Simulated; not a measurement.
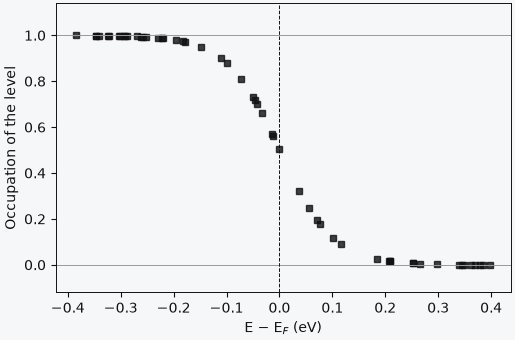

Occupations of the one-electron levels of the k mesh against their energy, from a run on In, space group I4/mmm, 1 atom in the cell, with the program.

**Name the smearing function and its width.**

Fermi-Dirac smearing with a width of 0.05 eV. The occupations stay between 0 and 1 and have long exponential tails; the slope at the Fermi level is 1/(4 × width).

The run behind this took 38 s (wall time) on one thread of Intel Xeon Platinum 8259CL (Skylake/Cascade Lake), with a peak memory of 0.5 GiB. The host was shared with other jobs. The program was a development build.
